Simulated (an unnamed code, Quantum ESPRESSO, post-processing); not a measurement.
# Gate doping of 1T-CdF2, 2 layers, AB stacking, part 6 of 8

Wanted: induced charge and band edges of 1T-CdF2, 2 layers, AB stacking beside a charged plate.

Quantum ESPRESSO 7.5; plane-wave DFT, PBE, GBRV ultrasoft pseudopotentials; geometry by the unnamed code with PAW datasets.

So far. Step 8 (Density by pp.x): The density integrates to 51.987 electrons, as the 51.99 of the input ask. Step 14 (Band structure: charge 0.0385 e against a gate): Along this path the valence top lies at M and the conduction bottom at Γ. The valence levels at M and Γ lie only 0.05 eV apart, so strain, functional or spin-orbit coupling can change their order.

### Step 16. Self-consistent run: charge 0.0771 e against a gate

The input, g3.in:

```
&control
  prefix = 'g3'
  outdir = './out'
  pseudo_dir = './pseudo'
  calculation = 'scf'
  tprnfor = .true.
  tefield = .true.
  dipfield = .true.
  gate = .true.
/
&system
  ibrav = 0
  nat = 6
  ntyp = 2
  ecutwfc = 40
  ecutrho = 200
  occupations = 'smearing'
  smearing = 'fd'
  degauss = 0.004
  edir = 3
  emaxpos = 0.181542
  eopreg = 0.01
  eamp = 0.0
  zgate = 0.193542
  block = .true.
  block_1 = 0.126804
  block_2 = 0.260281
  block_height = 2.0
  tot_charge = 0.0771
  nbnd = 32
/
&electrons
  conv_thr = 1e-07
  mixing_beta = 0.4
  electron_maxstep = 120
  mixing_mode = 'local-TF'
  startingpot = 'file'
/
ATOMIC_SPECIES
  F   18.9984  f_pbe_v1.4.uspp.F.UPF
  Cd  112.4140  cd_pbe_v1.uspp.F.UPF
CELL_PARAMETERS angstrom
  3.63092335103487 0.00000000000000 -0.00000000000000
  -1.81546167551744 3.14447186119032 -0.00000000000000
  -0.00000000000000 -0.00000000000000 29.96761579060000
ATOMIC_POSITIONS crystal
  F   0.666666666667 0.333333333333 0.410132113970
  Cd  -0.000000000000 0.000000000000 0.441622511800
  F   0.333333333333 0.666666666667 0.471863489303
  F   0.000000000000 -0.000000000000 0.528136519489
  Cd  0.333333333333 0.666666666667 0.558377479098
  F   0.666666666667 0.333333333333 0.589867886341
K_POINTS automatic
  12 12 1 0 0 0
```

Launch:

```bash
$ cp -r out/g2.save out/g3.save
$ OMP_NUM_THREADS=1 mpirun -n 4 pw.x -nk 4 -in g3.in > g3.out
```

The program printed:

```text
[banner, memory and clock lines left out]
Program PWSCF v.7.5 starts
[...]
Message from routine setup:
[...]
number of electrons       =        51.92
     number of Kohn-Sham states=           32
     kinetic-energy cutoff     =      40.0000  Ry
     charge density cutoff     =     200.0000  Ry
[...]
number of k points=    19  Fermi-Dirac smearing, width (Ry)=  0.0040
[...]
Dense  grid:   110403 G-vectors     FFT dimensions: (  36,  36, 256)
[...]
The initial density is read from file :
[...]
negative rho (up, down):  4.255E-02 0.000E+00
[...]
Starting wfcs are   34 randomized atomic wfcs
[...]
negative rho (up, down):  4.244E-02 0.000E+00
[...]
estimated scf accuracy    <       0.01562098 Ry
[...]
negative rho (up, down):  4.252E-02 0.000E+00
[...]
estimated scf accuracy    <       0.01143698 Ry
[...]
negative rho (up, down):  4.327E-02 0.000E+00
[...]
estimated scf accuracy    <       0.00683841 Ry
[...]
negative rho (up, down):  4.395E-02 0.000E+00
[...]
estimated scf accuracy    <       0.00293315 Ry
[...]
negative rho (up, down):  4.449E-02 0.000E+00
[...]
estimated scf accuracy    <       0.00153811 Ry
[...]
negative rho (up, down):  4.408E-02 0.000E+00
[...]
estimated scf accuracy    <       0.00041107 Ry
[...]
negative rho (up, down):  4.389E-02 0.000E+00
[...]
estimated scf accuracy    <       0.00015944 Ry
[...]
negative rho (up, down):  4.290E-02 0.000E+00
[...]
estimated scf accuracy    <       0.00006971 Ry
[...]
negative rho (up, down):  4.265E-02 0.000E+00
[...]
estimated scf accuracy    <       0.00005524 Ry
[...]
negative rho (up, down):  4.235E-02 0.000E+00
[...]
estimated scf accuracy    <       0.00007165 Ry
[...]
negative rho (up, down):  4.231E-02 0.000E+00
[...]
estimated scf accuracy    <       0.00000755 Ry
[...]
negative rho (up, down):  4.233E-02 0.000E+00
[...]
estimated scf accuracy    <       0.00000619 Ry
[...]
negative rho (up, down):  4.231E-02 0.000E+00
[...]
estimated scf accuracy    <       0.00000865 Ry
[...]
negative rho (up, down):  4.232E-02 0.000E+00
[...]
estimated scf accuracy    <       0.00000151 Ry
[...]
negative rho (up, down):  4.238E-02 0.000E+00
[...]
estimated scf accuracy    <       0.00000136 Ry
[...]
negative rho (up, down):  4.244E-02 0.000E+00
[...]
estimated scf accuracy    <       0.00000112 Ry
[...]
negative rho (up, down):  4.252E-02 0.000E+00
[...]
estimated scf accuracy    <       0.00000075 Ry
[...]
negative rho (up, down):  4.257E-02 0.000E+00
[...]
Total length         56.0643 bohr
[...]
estimated scf accuracy    <       0.00000034 Ry
[...]
negative rho (up, down):  4.258E-02 0.000E+00
[...]
Computed dipole along edir(3) :
[...]
Dipole                0.9263 Ry au,          2.3545 Debye
        Dipole field          0.0050 Ry au,
        Potential amp.       -0.5653 Ry
        Total length         56.0643 bohr
[...]
the Fermi energy is    -6.2038 ev
!    total energy              =    -412.47618514 Ry
     estimated scf accuracy    <       0.00000009 Ry
     smearing contrib. (-TS)   =      -0.00132994 Ry
     internal energy E=F+TS    =    -412.47485520 Ry
[...]
one-electron contribution =   -4885.44872010 Ry
     hartree contribution      =    2462.99734200 Ry
     xc contribution           =    -116.33023015 Ry
     ewald contribution        =    2111.68888451 Ry
     electric field correction =       0.00467031 Ry
     gate field correction     =      14.61319823 Ry
     convergence has been achieved in  19 iterations
     negative rho (up, down):  4.258E-02 0.000E+00
[...]
Total force =     0.023972     Total SCF correction =     0.000514
[...]
```

Read from the output:

* Fermi energy: -6.204 eV

### Step 17. Density by pp.x

The input, g3.rho.in:

```
&inputpp
  prefix = 'g3'
  outdir = './out'
  filplot = 'g3.rho.dat'
  plot_num = 0
/
```

Launch:

```bash
$ OMP_NUM_THREADS=1 mpirun -n 4 pp.x -in g3.rho.in > g3.rho.out
```

This step gave:

| Item | Value |
| --- | --- |
| electrons by integration | 51.92 e |

### Step 18. Electrostatic potential

The input, g3.pot.in:

```
&inputpp
  prefix = 'g3'
  outdir = './out'
  filplot = 'g3.pot.dat'
  plot_num = 11
/
```

Launch:

```bash
$ OMP_NUM_THREADS=1 mpirun -n 4 pp.x -in g3.pot.in > g3.pot.out
```

Each curve counts from the Fermi level of its own run.

The runs together. Potential energy against z:

```
z (Å)  1.1×10¹³ holes per cm² (eV)  3.4×10¹³ holes per cm² (eV)  6.8×10¹³ holes per cm² (eV)
  0.0                         8.38                         8.38                         8.36
  2.5                         8.38                         8.38                         8.36
  5.0                         35.6                         35.6                         35.6
  7.5                         35.9                         37.8                         40.6
 10.0                         8.88                         9.75                         11.0
 12.5                        -3.17                        -3.07                        -2.99
 15.0                         6.80                         6.81                         6.79
 17.5                        -3.18                        -3.18                        -3.20
 20.0                         8.38                         8.38                         8.36
 22.5                         8.38                         8.38                         8.36
 25.0                         8.38                         8.38                         8.36
 27.5                         8.38                         8.38                         8.36
```

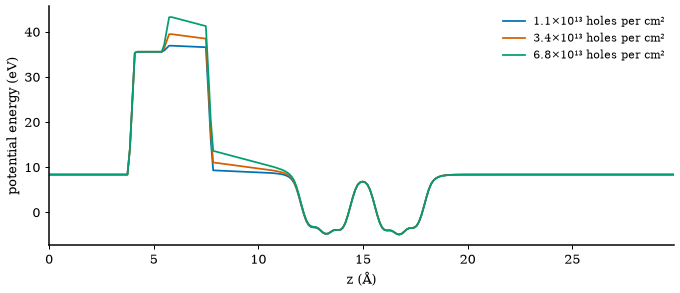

Potential energy, plotted against z.

### Step 19. Band structure: charge 0.0771 e against a gate

The input, g3.bands.in:

```
&control
  prefix = 'g3.bands'
  outdir = './out'
  pseudo_dir = './pseudo'
  calculation = 'bands'
  tefield = .true.
  dipfield = .true.
  gate = .true.
/
&system
  ibrav = 0
  nat = 6
  ntyp = 2
  ecutwfc = 40
  ecutrho = 200
  occupations = 'smearing'
  smearing = 'fd'
  degauss = 0.004
  edir = 3
  emaxpos = 0.181542
  eopreg = 0.01
  eamp = 0.0
  zgate = 0.193542
  block = .true.
  block_1 = 0.126804
  block_2 = 0.260281
  block_height = 2.0
  tot_charge = 0.0771
  nbnd = 32
/
&electrons
  conv_thr = 1e-07
  mixing_beta = 0.4
  electron_maxstep = 120
  mixing_mode = 'local-TF'
/
ATOMIC_SPECIES
  F   18.9984  f_pbe_v1.4.uspp.F.UPF
  Cd  112.4140  cd_pbe_v1.uspp.F.UPF
CELL_PARAMETERS angstrom
  3.63092335103487 0.00000000000000 -0.00000000000000
  -1.81546167551744 3.14447186119032 -0.00000000000000
  -0.00000000000000 -0.00000000000000 29.96761579060000
ATOMIC_POSITIONS crystal
  F   0.666666666667 0.333333333333 0.410132113970
  Cd  -0.000000000000 0.000000000000 0.441622511800
  F   0.333333333333 0.666666666667 0.471863489303
  F   0.000000000000 -0.000000000000 0.528136519489
  Cd  0.333333333333 0.666666666667 0.558377479098
  F   0.666666666667 0.333333333333 0.589867886341
K_POINTS crystal_b
4
  0.0000000000 0.0000000000 0.0000000000 14
  0.5000000000 0.0000000000 0.0000000000 14
  0.3333333333 0.3333333333 0.0000000000 14
  0.0000000000 0.0000000000 0.0000000000 1
```

Launch:

```bash
$ cp -r out/g3.save out/g3.bands.save
$ cp out/g3.xml out/g3.bands.xml
$ OMP_NUM_THREADS=1 mpirun -n 4 pw.x -nk 4 -in g3.bands.in > g3.bands.out
```

The program printed:

```text
[banner, memory and clock lines left out]
Program PWSCF v.7.5 starts
[citation notice left out]

[...]
Message from routine setup:
[...]
bravais-lattice index     =            0
     lattice parameter (alat)  =       6.8615  a.u.
     unit-cell volume          =    2308.9450 (a.u.)^3
     number of atoms/cell      =            6
     number of atomic types    =            2
     number of electrons       =        51.92
     number of Kohn-Sham states=           32
     kinetic-energy cutoff     =      40.0000  Ry
     charge density cutoff     =     200.0000  Ry
     Exchange-correlation= SLA  PW   PBE  PBE
                           (   1   4   3   4   0   0   0)

[...]
PseudoPot. # 1 for F  read from file:
     ./pseudo/f_pbe_v1.4.uspp.F.UPF
     Pseudo is Ultrasoft, Zval =  7.0
     Generated by new atomic code, or converted to UPF format
     Using radial grid of  799 points,  4 beta functions with:
                l(1) =   0
                l(2) =   0
                l(3) =   1
                l(4) =   1
     Q(r) pseudized with  8 coefficients,  rinner =    0.950   0.950   0.950

     PseudoPot. # 2 for Cd read from file:
     ./pseudo/cd_pbe_v1.uspp.F.UPF
     Pseudo is Ultrasoft + core correction, Zval = 12.0
     Generated by new atomic code, or converted to UPF format
     Using radial grid of  889 points,  6 beta functions with:
                l(1) =   0
                l(2) =   0
                l(3) =   1
                l(4) =   1
                l(5) =   2
                l(6) =   2
     Q(r) pseudized with  6 coefficients,  rinner =    1.000   1.000   1.000
                                                       1.000   1.000

     atomic species   valence    mass     pseudopotential
     F                 7.00    18.99840     F ( 1.00)
     Cd               12.00   112.41400     Cd( 1.00)

      6 Sym. Ops. (no inversion) found ( 6 have fractional translation)

                                    s                        frac. trans.

      isym =  1     identity

 cryst.   s( 1) = (     1          0          0      )
                  (     0          1          0      )
                  (     0          0          1      )

 cart.    s( 1) = (  1.0000000 -0.0000000  0.0000000 )
                  (  0.0000000  1.0000000  0.0000000 )
                  (  0.0000000  0.0000000  1.0000000 )

      isym =  2     120 deg rotation - cryst. axis [0,0,1]

 cryst.   s( 2) = (     0          1          0      )
                  (    -1         -1          0      )
                  (     0          0          1      )

 cart.    s( 2) = ( -0.5000000 -0.8660254  0.0000000 )
                  (  0.8660254 -0.5000000  0.0000000 )
                  (  0.0000000  0.0000000  1.0000000 )

      isym =  3     120 deg rotation - cryst. axis [0,0,-1]

 cryst.   s( 3) = (    -1         -1          0      )
                  (     1          0          0      )
                  (     0          0          1      )

 cart.    s( 3) = ( -0.5000000  0.8660254  0.0000000 )
                  ( -0.8660254 -0.5000000  0.0000000 )
                  (  0.0000000  0.0000000  1.0000000 )

      isym =  4     inv. 180 deg rotation - cart. axis [1,0,0]

 cryst.   s( 4) = (    -1          0          0      )
                  (     1          1          0      )
                  (     0          0          1      )

 cart.    s( 4) = ( -1.0000000 -0.0000000  0.0000000 )
                  (  0.0000000  1.0000000  0.0000000 )
                  (  0.0000000  0.0000000  1.0000000 )

      isym =  5     inv. 180 deg rotation - cryst. axis [0,1,0]

 cryst.   s( 5) = (     1          1          0      )
                  (     0         -1          0      )
                  (     0          0          1      )

 cart.    s( 5) = (  0.5000000  0.8660254  0.0000000 )
                  (  0.8660254 -0.5000000  0.0000000 )
                  (  0.0000000  0.0000000  1.0000000 )

      isym =  6     inv. 180 deg rotation - cryst. axis [1,1,0]

 cryst.   s( 6) = (     0         -1          0      )
                  (    -1          0          0      )
                  (     0          0          1      )

 cart.    s( 6) = (  0.5000000 -0.8660254  0.0000000 )
                  ( -0.8660254 -0.5000000  0.0000000 )
                  (  0.0000000  0.0000000  1.0000000 )

[...]
number of k points=    43  Fermi-Dirac smearing, width (Ry)=  0.0040
[...]
Dense  grid:   110403 G-vectors     FFT dimensions: (  36,  36, 256)

     Smooth grid:    78871 G-vectors     FFT dimensions: (  27,  27, 240)

     Adding charged plate to compensate the charge of the system - add_gatefield
     see PRB 89, 245406 (2014), works only for 2D systems perpendicular to z
                                i.e. 3rd lattice vector is (0,0,c)

        prefactor of the potential in [Ha a.u.]:     0.011882
               position of the gate within cell:     0.19354
         ion-gate + gate-gate contribution to the total energy:    14.613198
                         gate-gate contribution:     0.008646

        Adding potential to prevent charge spilling into region of the gate
        Potential is linearly increased and decreased within the first/last eopreg of block_size
        block_size =  0.13348 in units of unit cell length
        block_height =  2.00000 in Ry

     Check: negative core charge=   -0.000001

     The potential is recalculated from file :
     ./out/g3.bands.save/charge-density

     negative rho (up, down):  4.258E-02 0.000E+00

     Adding external electric field

     Computed dipole along edir(3) :
        Elec. dipole         -2.9830 Ry au,         -7.5821 Debye
        Ion. dipole          -2.9780 Ry au,         -7.5693 Debye
        Dipole                0.9263 Ry au,          2.3545 Debye
        Dipole field          0.0050 Ry au,

        Potential amp.       -0.5653 Ry
        Total length         56.0643 bohr

     Starting wfcs are   34 randomized atomic wfcs

     Band Structure Calculation
     Davidson diagonalization with overlap

     Computing kpt #:     1  of    11 on this pool

     Computing kpt #:     2  of    11 on this pool

     Computing kpt #:     3  of    11 on this pool

     Computing kpt #:     4  of    11 on this pool

     Computing kpt #:     5  of    11 on this pool

     Computing kpt #:     6  of    11 on this pool

     Computing kpt #:     7  of    11 on this pool

     Computing kpt #:     8  of    11 on this pool

     Computing kpt #:     9  of    11 on this pool

     Computing kpt #:    10  of    11 on this pool

     Computing kpt #:    11  of    11 on this pool

     ethr =  1.93E-10,  avg # of iterations = 80.1

     End of band structure calculation

          k = 0.0000 0.0000 0.0000 (  9751 PWs)   bands (ev):

   -27.0288 -26.6142 -26.1931 -25.8913 -11.9568 -11.9568 -11.7498 -11.7498
   -11.6679 -11.0631 -10.9344 -10.9344 -10.7501 -10.7501  -8.5032  -7.9158
    -7.8763  -7.8763  -7.4930  -7.4930  -7.4613  -6.8729  -6.5900  -6.5900
    -6.3546  -6.3546  -2.9047  -1.5515   1.2932   1.7604   2.1569   2.6371

          k = 0.0357 0.0206 0.0000 (  9750 PWs)   bands (ev):

   -27.0260 -26.6130 -26.1942 -25.8920 -11.9512 -11.9482 -11.7477 -11.7437
   -11.6573 -11.0601 -10.9386 -10.9363 -10.7539 -10.7516  -8.5389  -7.9146
    -7.8826  -7.8560  -7.5839  -7.4974  -7.3943  -6.8706  -6.6032  -6.5923
    -6.3684  -6.3567  -2.8646  -1.5247   1.3143   1.7804   2.1772   2.6562

[...]
```

This step gave:

- valence top, on the run's zero: -6.316 eV
- conduction bottom, on the run's zero: -2.905 eV
- gap by band count: 3.412 eV

Band numbers count within the set of bands kept for display. Electronic bands along the path, in eV, zero at the Fermi level; v1 is the highest filled band, c1 the lowest empty one:

```
point     v4     v3     v2     v1    c1    c2
    Γ  -0.39  -0.39  -0.15  -0.15  3.30  4.65
    M  -0.70  -0.38  -0.36  -0.11  6.96  7.31
    K  -0.58  -0.57  -0.40  -0.23  7.38  7.65
    Γ  -0.39  -0.39  -0.15  -0.15  3.30  4.65
```

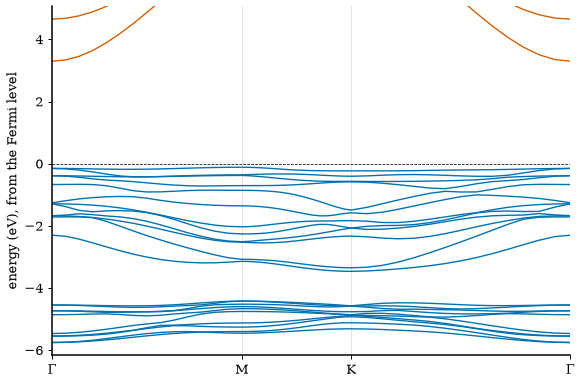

Electronic bands along the path; lines of filled and empty bands in two colours.

Along this path the valence top lies at M and the conduction bottom at Γ. The valence levels at M and Γ lie only 0.04 eV apart, so strain, functional or spin-orbit coupling can change their order.

### Step 20. Induced charge

The planar mean oscillates, so the rows of the table below give means over windows of 2 Å about each position, cut where the curve ends. Its maxima inside the range that stand out by 2 % of the span (Å: e/Å³): 12.1: -0.00275, 13.2: -3.4e-4, 13.8: 3.9e-4, 14.7: -2.6e-5, 17.3: 2.5e-5. Its minima: 11.7: -0.00388, 12.4: -0.00415, 13.5: -6.3e-4, 14.2: -1.0e-3, 15.9: -3.5e-4.

Table of planar mean by z; means over each step:

```csv
z (Å),planar mean (e/Å³)
6,0
8,-8.8e-7
10,-2.6e-4
12,-0.00272
14,-2.7e-4
16,-1.1e-4
18,-1.7e-5
20,-2.0e-7
```

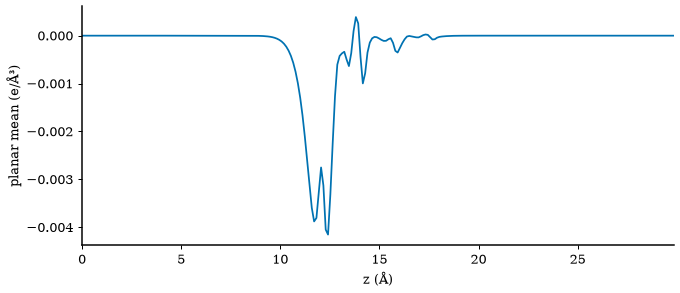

Planar mean against z.

The running integral, electrons below z by z:

```csv
z (Å),"running integral, electrons below z (e/Å²)"
8,-1.0e-7
10,-4.2e-5
12,-0.00359
14,-0.00619
16,-0.00667
18,-0.00674
20,-0.00675
22,-0.00675
24,-0.00675
26,-0.00675
28,-0.00675
```

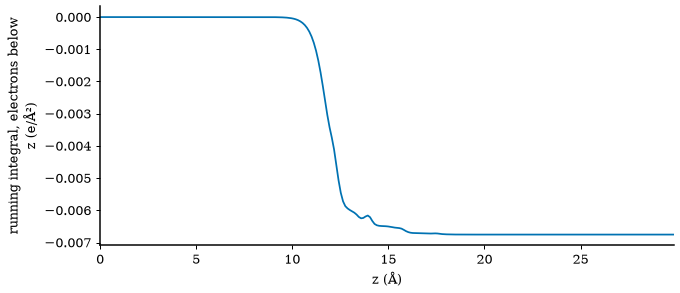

Running integral, electrons below z, plotted against z.

(Continued in part 7 of 8.)

[Logs are printed without paths, hosts, clocks, repeated set-up lines and the standing remarks that a program may print on its own settings, such as how far it seeks lower states.]

[Hosts, paths, dates, database ids (printed as entryN), source tags and the programs' standing remarks are cut or masked in the printed files.]

[Maps of the electrostatic potential energy from the unnamed code leave out the sawtooth potential of an applied field or a dipole correction, so their vacuum need not be flat; planar profiles and work functions include it.]
